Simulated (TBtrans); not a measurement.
# Conductance against thickness: layers of Ir in Rh(111), on the host's sites

Runs of layers of Ir in Rh(111), on the host's sites, by PBE in SIESTA and TBtrans, DZP basis; each point is a run of its own. The atoms stand where they were built, without relaxation. Spin–orbit coupling is left out. Both spins are treated alike.

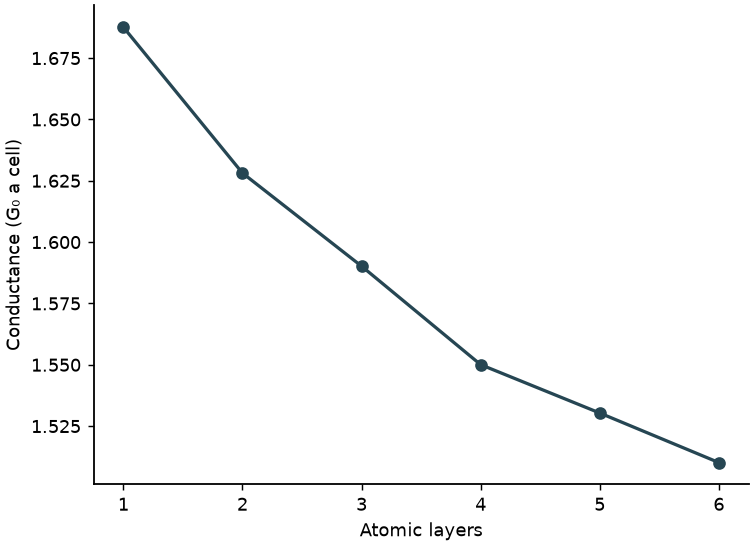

With one layer the conductance is 1.69 G₀ a cell, with six it is 1.51. In the plane the film is squeezed or stretched to the host's lattice.

Values given without a source come from calculations.

Measured cost of this study's runs, whether or not they are used above (TBtrans, transmission, PBE, k-mesh 10×10×2, basis DZP, transverse mesh 18×18), all on 8 MPI ranks of Arm Neoverse V2, shared host:

| formula | atoms | wall time |
| --- | --- | --- |
| IrRh14 | 15 | 28 s |
| Ir2Rh13 | 15 | 28 s |
| IrRh4 | 15 | 28 s |
| Ir2Rh7 | 18 | 29 s |
| Ir5Rh13 | 18 | 29 s |
| IrRh2 | 18 | 29 s |

Each time is that of one step. Some steps read the files of earlier runs, which need not all be listed here.
